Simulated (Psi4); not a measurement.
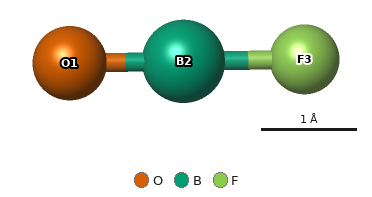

The structure as given in the input (ball-and-stick view, seen at a tilt; atoms are numbered from 1 in the order of the input).

# Property calculation, with input and output: BOF

- system: BOF
- method: CASSCF/6-31G*, RHF (Psi4 1.11)

The run did not end well. The geometry comes from this level: PBE0-D4/def2-TZVP.

**Input (calc.py)**
```python
import psi4

psi4.set_memory('1600 MB')
psi4.set_num_threads(1)
psi4.core.set_output_file('psi4.out', False)

m = psi4.geometry("""
O      0.983100    -0.565100     0.479900
B      0.020300    -0.011600     0.009900
F     -1.003400     0.576800    -0.489800
symmetry c1
""")

psi4.set_options({
    'basis': '6-31G*',
    'puream': True,
    'scf_type': 'df',
    'restricted_docc': [6],
    'active': [10],
    'mcscf_type': 'df',
    'mcscf_maxiter': 80,
    'mcscf_r_convergence': 0.0001,
    'mcscf_e_convergence': 1e-06,
    'nat_orbs': True,
})

result, w = psi4.energy("casscf", return_wfn=True)
psi4.oeprop(w, "DIPOLE", "QUADRUPOLE", "MULLIKEN_CHARGES", "LOWDIN_CHARGES", title="CASSCF")
print('E =', round(result, 9))
for k, v in sorted(psi4.core.scalar_variables().items()):
    print(f'{k:45s} {v:18.10f}')
```

Launched with:
```bash
python calc.py
```

**The program's output**
```
=> Loading Basis Set <=

    Name: 6-31G*
    Role: ORBITAL
    Keyword: BASIS

         ---------------------------------------------------------
                                   SCF
                              RHF Reference
                        1 Threads,   1525 MiB Core
         ---------------------------------------------------------

  ==> Geometry <==

    Molecular point group: c1
    Full point group: C1

    Geometry (in Angstrom), charge = 0, multiplicity = 1:

       Center              X                  Y                   Z               Mass
    ------------   -----------------  -----------------  -----------------  -----------------
         O            0.000039578204    -0.000002129616     1.316131406534    15.994914619570
         B            0.000039578204    -0.000002129616     0.110210144594    11.009305360000
         F           -0.000056256230     0.000003027024    -1.171927262547    18.998403162730

  Running in c1 symmetry.

  Rotational constants: A = 933332776.82039  B =      0.31257  C =      0.31257 [cm^-1]
  Rotational constants: A = 27980612729495.05859  B =   9370.53045  C =   9370.53045 [MHz]
  Nuclear repulsion =   51.438950129702292

  Charge       = 0
  Multiplicity = 1
  Electrons    = 22
  Nalpha       = 11
  Nbeta        = 11

  ==> Algorithm <==

  SCF Algorithm Type is DF.
  DIIS enabled.
  MOM disabled.
  Fractional occupation disabled.
  Guess Type is SAD.
  Energy threshold   = 1.00e-08
  Density threshold  = 1.00e-08
  Integral threshold = 1.00e-12

  ==> Primary Basis <==

  Basis Set: 6-31G*
    Blend: 6-31G*
    Number of shells: 18
    Number of basis functions: 42
    Number of Cartesian functions: 45
    Spherical Harmonics?: true
    Max angular momentum: 2

   => Loading Basis Set <=

    Name: (6-31G* AUX)
    Role: JKFIT
    Keyword: DF_BASIS_SCF

  ==> Integral Setup <==

  DFHelper Memory: AOs need 0.003 GiB; user supplied 1.118 GiB.
  SCF_SUBTYPE=INCORE selected. In-core MEM_DF algorithm will be used.
  Using in-core AOs.

  ==> MemDFJK: Density-Fitted J/K Matrices <==

    J tasked:                   Yes
    K tasked:                   Yes
    wK tasked:                   No
    Memory [MiB]:              1144
    Algorithm:                 Core
    Schwarz Cutoff:           1E-12
    Mask sparsity (%):       0.1134
    Fitting Condition:        1E-10

   => Auxiliary Basis Set <=

  Basis Set: (6-31G* AUX)
    Blend: CC-PVDZ-JKFIT
    Number of shells: 72
    Number of basis functions: 210
    Number of Cartesian functions: 243
    Spherical Harmonics?: true
    Max angular momentum: 3

  Minimum eigenvalue in the overlap matrix is 1.4041090891E-02.
  Reciprocal condition number of the overlap matrix is 4.1112608752E-03.
    Using symmetric orthogonalization.

  ==> Pre-Iterations <==

  SCF Guess: Superposition of Atomic Densities via on-the-fly atomic UHF (no occupation information).

   -------------------------
    Irrep   Nso     Nmo
   -------------------------
     A         42      42
   -------------------------
    Total      42      42
   -------------------------

  ==> Iterations <==

                           Total Energy        Delta E     RMS |[F,P]|

   @DF-RHF iter SAD:  -198.08677791369010   -1.98087e+02   0.00000e+00
   @DF-RHF iter   1:  -198.94791145386210   -8.61134e-01   1.33349e-02 DIIS/ADIIS
   @DF-RHF iter   2:  -198.99389588496163   -4.59844e-02   1.10670e-02 DIIS/ADIIS
   @DF-RHF iter   3:  -199.07274818789534   -7.88523e-02   6.53497e-04 DIIS/ADIIS
   @DF-RHF iter   4:  -199.07308383805281   -3.35650e-04   3.04183e-04 DIIS/ADIIS
   @DF-RHF iter   5:  -199.07314687657933   -6.30385e-05   5.17422e-05 DIIS
   @DF-RHF iter   6:  -199.07315178907521   -4.91250e-06   1.20465e-05 DIIS
   @DF-RHF iter   7:  -199.07315210795966   -3.18884e-07   2.24047e-06 DIIS
   @DF-RHF iter   8:  -199.07315211933982   -1.13802e-08   4.84146e-07 DIIS
   @DF-RHF iter   9:  -199.07315211985363   -5.13808e-10   1.04509e-07 DIIS
   @DF-RHF iter  10:  -199.07315211988254   -2.89049e-11   2.53130e-08 DIIS
   @DF-RHF iter  11:  -199.07315211988393   -1.39266e-12   3.23509e-09 DIIS
  Energy and wave function converged.

  ==> Post-Iterations <==

    Orbital Energies [Eh]
    ---------------------

    Doubly Occupied:

       1A    -26.387620     2A    -20.565149     3A     -7.716221
       4A     -1.699125     5A     -1.330809     6A     -0.844142
       7A     -0.756973     8A     -0.756973     9A     -0.624847
      10A     -0.514856    11A     -0.514856

    Virtual:

      12A      0.174210    13A      0.220598    14A      0.220598
      15A      0.413892    16A      0.567675    17A      0.567675
      18A      0.724213    19A      1.095449    20A      1.220472
      21A      1.255864    22A      1.255864    23A      1.390438
      24A      1.390438    25A      1.490827    26A      1.516280
      27A      1.516280    28A      1.603602    29A      1.603602
      30A      1.783017    31A      2.056015    32A      2.056015
      33A      2.231557    34A      2.250310    35A      2.250310
      36A      2.405513    37A      2.405513    38A      2.822571
      39A      3.147236    40A      3.147236    41A      3.445934
      42A      3.769655

    Final Occupation by Irrep:
              A
    DOCC [    11 ]
    NA   [    11 ]
    NB   [    11 ]

  @DF-RHF Final Energy:  -199.07315211988393

   => Energetics <=

    Nuclear Repulsion Energy =             51.4389501297022917
    One-Electron Energy =                -377.6010615259289125
    Two-Electron Energy =                 127.0889592763427061
    Total Energy =                       -199.0731521198839289

Computation Completed

Properties will be evaluated at   0.000000,   0.000000,   0.000000 [a0]

Properties computed using the SCF density matrix

 Multipole Moments:

 ------------------------------------------------------------------------------------
     Multipole            Electronic (a.u.)      Nuclear  (a.u.)        Total (a.u.)
 ------------------------------------------------------------------------------------

 L = 1.  Multiply by 2.5417464519 to convert [e a0] to [Debye]
 Dipole X            :          0.0000341            0.0000155            0.0000496
 Dipole Y            :         -0.0000018           -0.0000008           -0.0000027
 Dipole Z            :         -1.9345729            1.0067641           -0.9278088
 Magnitude           :                                                    0.9278088

 ------------------------------------------------------------------------------------

	total time  =          1 seconds =       0.02 minutes
  Constructing Basis Sets for MCSCF...

   => Loading Basis Set <=

    Name: (6-31G* AUX)
    Role: JKFIT
    Keyword: DF_BASIS_SCF

         ---------------------------------------------------------
                Multi-Configurational Self-Consistent Field
                            (a 'D E T C I' module)

         ---------------------------------------------------------

   ==> Parameters <==

    EX LEVEL       =       10      H0 BLOCKSIZE  =     1000
    VAL EX LEVEL   =        0      H0 GUESS SIZE =     1000
    H0COUPLINGSIZE =        0      H0 COUPLING   =       NO
    MAXITER        =       12      NUM PRINT     =       20
    NUM ROOTS      =        1      ICORE         =        1
    PRINT LVL      =        1      FCI           =      YES
    R CONV         = 1.00e-07      MIXED         =      YES
    E CONV         = 1.00e-06      MIXED4        =      YES
    R4S            =       NO      REPL OTF      =       NO
    DIAG METHOD    =      SEM      FOLLOW ROOT   =        0
    PRECONDITIONER = DAVIDSON      UPDATE        = DAVIDSON
    S              =   0.0000      Ms0           =      YES
    GUESS VECTOR   =  H0BLOCK      OPENTYPE      =     NONE
    COLLAPSE SIZE  =        1      HD AVG        = EVANGELISTI
    MAX NUM VECS   =       13      REF SYM       =     AUTO
    IOPEN        =       NO

    EX ALLOW       =  1  1  1  1  1  1  1  1  1  1
    STATE AVERAGE  =  0(1.00)

   ==> CI Orbital and Space information <==

   ------------------------------------
               Space    Total     A
   ------------------------------------
                 Nso       42    42
                 Nmo       42    42
               Ndocc       11    11
               Nsocc        0     0
   ------------------------------------
               MCSCF Spaces
   ------------------------------------
         Frozen DOCC        0     0
     Restricted DOCC        6     6
              Active       10    10
     Restricted UOCC       26    26
         Frozen UOCC        0     0
   ------------------------------------

   ==> Setting up CI strings <==

    There are 252 alpha and 252 beta strings
    The CI space requires 63504 (6.35E+04) determinants and 1 blocks

   ==> Setting up DF-MCSCF integrals <==

  DFHelper Memory: AOs need 0.003 GiB; user supplied 1.192 GiB.
  SCF_SUBTYPE=INCORE selected. In-core MEM_DF algorithm will be used.
  Using in-core AOs.

  ==> MemDFJK: Density-Fitted J/K Matrices <==

    J tasked:                   Yes
    K tasked:                   Yes
    wK tasked:                   No
    Memory [MiB]:              1220
    Algorithm:                 Core
    Schwarz Cutoff:           1E-12
    Mask sparsity (%):       0.1134
    Fitting Condition:        1E-10

   => Auxiliary Basis Set <=

  Basis Set: (6-31G* AUX)
    Blend: CC-PVDZ-JKFIT
    Number of shells: 72
    Number of basis functions: 210
    Number of Cartesian functions: 243
    Spherical Harmonics?: true
    Max angular momentum: 3

  DFHelper Memory: AOs need 0.003 GiB; user supplied 1.192 GiB.
  SCF_SUBTYPE=INCORE selected. In-core MEM_DF algorithm will be used.
  Using in-core AOs.

   ==> Starting DF-MCSCF iterations <==

           Iter         Total Energy       Delta E   Orb RMS    CI RMS  NCI NORB
   @DF-MCSCF  1:   -199.110919847629   -3.7768e-02  6.96e-03  3.64e-07   12    1  Initial CI
      Warning! Maxstep = 0.93, scaling to 0.50
   @DF-MCSCF  2:   -199.162198038669   -5.1278e-02  6.78e-03  4.84e-06   11    1  TS
   @DF-MCSCF  3:   -199.182934911417   -2.0737e-02  2.77e-03  6.29e-06   10    1  TS
   @DF-MCSCF  4:   -199.187253529802   -4.3186e-03  1.37e-03  2.60e-06   10    1  TS, DIIS
   @DF-MCSCF  5:   -199.189902049510   -2.6485e-03  1.15e-03  1.00e-06   11    1  TS, DIIS
   @DF-MCSCF  6:   -199.191892754605   -1.9907e-03  1.13e-03  5.38e-07   11    1  TS, DIIS
   @DF-MCSCF  7:   -199.191660792635    2.3196e-04  1.12e-03  4.48e-07    9    1  TS, DIIS
   @DF-MCSCF  8:   -199.191045394467    6.1540e-04  1.08e-03  8.29e-07   10    1  TS, DIIS
   @DF-MCSCF  9:   -199.189727418033    1.3180e-03  9.40e-04  7.63e-07   12    1  TS, DIIS
   @DF-MCSCF 10:   -199.189532387863    1.9503e-04  7.03e-04  5.36e-07   12    1  TS, DIIS
   @DF-MCSCF 11:   -199.190243292372   -7.1090e-04  4.81e-04  2.95e-07   12    1  TS, DIIS
   @DF-MCSCF 12:   -199.190596650700   -3.5336e-04  5.35e-04  2.31e-07   11    1  TS, DIIS
   @DF-MCSCF 13:   -199.190784532926   -1.8788e-04  5.49e-04  3.46e-07   10    1  TS, DIIS
   @DF-MCSCF 14:   -199.190813192561   -2.8660e-05  5.50e-04  2.78e-07    9    1  TS, DIIS
   @DF-MCSCF 15:   -199.190805909287    7.2833e-06  5.43e-04  3.57e-07    8    1  TS, DIIS
   @DF-MCSCF 16:   -199.191028787693   -2.2288e-04  5.31e-04  2.27e-07   11    1  TS, DIIS
   @DF-MCSCF 17:   -199.191098601918   -6.9814e-05  4.94e-04  2.29e-07   11    1  TS, DIIS
   @DF-MCSCF 18:   -199.191007288488    9.1313e-05  4.87e-04  3.10e-07   11    1  TS, DIIS
   @DF-MCSCF 19:   -199.191137085379   -1.2980e-04  4.96e-04  2.09e-07   11    1  TS, DIIS
   @DF-MCSCF 20:   -199.191081621414    5.5464e-05  4.90e-04  2.34e-07   11    1  TS, DIIS
   @DF-MCSCF 21:   -199.191287534206   -2.0591e-04  4.98e-04  3.45e-07   10    1  TS, DIIS
   @DF-MCSCF 22:   -199.191232010122    5.5524e-05  4.98e-04  3.72e-07    8    1  TS, DIIS
   @DF-MCSCF 23:   -199.191118904579    1.1311e-04  5.48e-04  4.65e-07   11    1  TS, DIIS
   @DF-MCSCF 24:   -199.190958270586    1.6063e-04  5.36e-04  2.99e-07   10    1  TS, DIIS
   @DF-MCSCF 25:   -199.190565861598    3.9241e-04  5.22e-04  2.02e-07   11    1  TS, DIIS
   @DF-MCSCF 26:   -199.190226607524    3.3925e-04  5.71e-04  3.78e-07   11    1  TS, DIIS
   @DF-MCSCF 27:   -199.190194204416    3.2403e-05  5.81e-04  2.15e-07   10    1  TS, DIIS
   @DF-MCSCF 28:   -199.190845700992   -6.5150e-04  6.56e-04  5.69e-07   11    1  TS, DIIS
   @DF-MCSCF 29:   -199.190798065618    4.7635e-05  6.62e-04  3.65e-07   11    1  TS, DIIS
   @DF-MCSCF 30:   -199.190634527102    1.6354e-04  5.65e-04  3.86e-07   11    1  TS, DIIS
   @DF-MCSCF 31:   -199.190356047056    2.7848e-04  4.57e-04  3.55e-07   12    1  TS, DIIS
   @DF-MCSCF 32:   -199.190681390248   -3.2534e-04  5.04e-04  4.52e-07   12    1  TS, DIIS
   @DF-MCSCF 33:   -199.190764150200   -8.2760e-05  5.13e-04  2.18e-07   12    1  TS, DIIS
   @DF-MCSCF 34:   -199.190819287257   -5.5137e-05  5.66e-04  4.84e-07   11    1  TS, DIIS
   @DF-MCSCF 35:   -199.190885398094   -6.6111e-05  6.23e-04  4.08e-07   11    1  TS, DIIS
   @DF-MCSCF 36:   -199.191334397935   -4.4900e-04  7.86e-04  3.34e-07   12    1  TS, DIIS
   @DF-MCSCF 37:   -199.191042879703    2.9152e-04  5.77e-04  7.68e-07   11    1  TS, DIIS
   @DF-MCSCF 38:   -199.190741178211    3.0170e-04  4.68e-04  2.71e-07   12    1  TS, DIIS
   @DF-MCSCF 39:   -199.190950923128   -2.0974e-04  4.97e-04  3.29e-07   11    1  TS, DIIS
   @DF-MCSCF 40:   -199.190717541353    2.3338e-04  5.45e-04  4.65e-07   12    1  TS, DIIS
   @DF-MCSCF 41:   -199.190707066001    1.0475e-05  5.36e-04  4.45e-07   10    1  TS, DIIS
   @DF-MCSCF 42:   -199.190631106290    7.5960e-05  5.31e-04  4.51e-07   11    1  TS, DIIS
   @DF-MCSCF 43:   -199.190666115324   -3.5009e-05  5.74e-04  3.01e-07   11    1  TS, DIIS
   @DF-MCSCF 44:   -199.191038590390   -3.7248e-04  5.96e-04  4.92e-07   11    1  TS, DIIS
   @DF-MCSCF 45:   -199.190812611271    2.2598e-04  5.36e-04  5.82e-07   11    1  TS, DIIS
   @DF-MCSCF 46:   -199.191733432235   -9.2082e-04  7.56e-04  2.82e-07   12    1  TS, DIIS
   @DF-MCSCF 47:   -199.191491520679    2.4191e-04  7.83e-04  5.20e-07   12    1  TS, DIIS
   @DF-MCSCF 48:   -199.191088260183    4.0326e-04  6.55e-04  3.41e-07   12    1  TS, DIIS
   @DF-MCSCF 49:   -199.191347225189   -2.5897e-04  6.54e-04  5.71e-07   11    1  TS, DIIS
   @DF-MCSCF 50:   -199.191360482563   -1.3257e-05  6.37e-04  3.04e-07   10    1  TS, DIIS
   @DF-MCSCF 51:   -199.191209933751    1.5055e-04  5.39e-04  5.02e-07   11    1  TS, DIIS
   @DF-MCSCF 52:   -199.191243087089   -3.3153e-05  5.24e-04  3.79e-07   10    1  TS, DIIS
   @DF-MCSCF 53:   -199.191090477143    1.5261e-04  5.11e-04  3.41e-07   12    1  TS, DIIS
   @DF-MCSCF 54:   -199.192121300803   -1.0308e-03  6.34e-04  0.00e+00   12    1  TS, DIIS
   @DF-MCSCF 55:   -199.191714443117    4.0686e-04  6.72e-04  0.00e+00   12    1  TS, DIIS
   @DF-MCSCF 56:   -199.191371644753    3.4280e-04  5.91e-04  4.86e-07   12    1  TS, DIIS
   @DF-MCSCF 57:   -199.191672848784   -3.0120e-04  6.82e-04  0.00e+00   12    1  TS, DIIS
   @DF-MCSCF 58:   -199.191439316649    2.3353e-04  5.60e-04  6.53e-07   11    1  TS, DIIS
   @DF-MCSCF 59:   -199.191557747462   -1.1843e-04  5.76e-04  4.36e-07   11    1  TS, DIIS
   @DF-MCSCF 60:   -199.191652455644   -9.4708e-05  5.43e-04  2.30e-07   10    1  TS, DIIS
   @DF-MCSCF 61:   -199.191362402317    2.9005e-04  4.74e-04  3.66e-07   11    1  TS, DIIS
   @DF-MCSCF 62:   -199.191593768540   -2.3137e-04  4.87e-04  2.25e-07   11    1  TS, DIIS
   @DF-MCSCF 63:   -199.191580177044    1.3591e-05  4.76e-04  2.18e-07   11    1  TS, DIIS
   @DF-MCSCF 64:   -199.191608897254   -2.8720e-05  4.92e-04  4.39e-07   11    1  TS, DIIS
   @DF-MCSCF 65:   -199.191688597063   -7.9700e-05  4.75e-04  3.22e-07   11    1  TS, DIIS
   @DF-MCSCF 66:   -199.191673258691    1.5338e-05  4.42e-04  3.74e-07   11    1  TS, DIIS
   @DF-MCSCF 67:   -199.191679135489   -5.8768e-06  4.25e-04  3.17e-07   11    1  TS, DIIS
   @DF-MCSCF 68:   -199.191869588117   -1.9045e-04  4.27e-04  1.71e-07   11    1  TS, DIIS
   @DF-MCSCF 69:   -199.192269041130   -3.9945e-04  4.99e-04  3.62e-07   12    1  TS, DIIS
   @DF-MCSCF 70:   -199.192408854868   -1.3981e-04  6.21e-04  3.10e-07   12    1  TS, DIIS
   @DF-MCSCF 71:   -199.192309905733    9.8949e-05  5.21e-04  3.55e-07   12    1  TS, DIIS
   @DF-MCSCF 72:   -199.192396038021   -8.6132e-05  5.46e-04  4.74e-07   10    1  TS, DIIS
   @DF-MCSCF 73:   -199.192403844000   -7.8060e-06  4.36e-04  0.00e+00   12    1  TS, DIIS
   @DF-MCSCF 74:   -199.192432877090   -2.9033e-05  4.35e-04  3.73e-07   11    1  TS, DIIS
   @DF-MCSCF 75:   -199.192198969039    2.3391e-04  4.27e-04  2.62e-07   11    1  TS, DIIS
   @DF-MCSCF 76:   -199.192289976445   -9.1007e-05  4.15e-04  2.90e-07   11    1  TS, DIIS
   @DF-MCSCF 77:   -199.192696639853   -4.0666e-04  4.34e-04  2.62e-07   12    1  TS, DIIS
   @DF-MCSCF 78:   -199.192872655067   -1.7602e-04  4.70e-04  1.98e-07   12    1  TS, DIIS
   @DF-MCSCF 79:   -199.192808876267    6.3779e-05  5.27e-04  4.28e-07   12    1  TS, DIIS
   @DF-MCSCF 80:   -199.192841608449   -3.2732e-05  5.13e-04  3.39e-07   10    1  TS, DIIS
   @DF-MCSCF Final Energy: -199.192841608449442
```

**Standard output**
```
Traceback (most recent call last):
  [frames left out]
psi4.driver.p4util.exceptions.PsiException: MCSCF: Iterations did not converge!
```

**What the run reported**

```json
{"quantity": "outcome", "value": "not converged"}
{"quantity": "hardware", "value": "1 thread of Intel Xeon (Sapphire Rapids), 16 GiB of memory available, shared host"}
{"quantity": "wall time", "value": "84 s"}
{"quantity": "peak memory", "value": "0.22 GiB"}
```

**Diagnosis**

The run did not converge: “psi4.driver.p4util.exceptions.PsiException: MCSCF: Iterations did not converge” Its last values are not results. The record of the run, not the program, notes: active space taken by orbital order; may be a local solution.
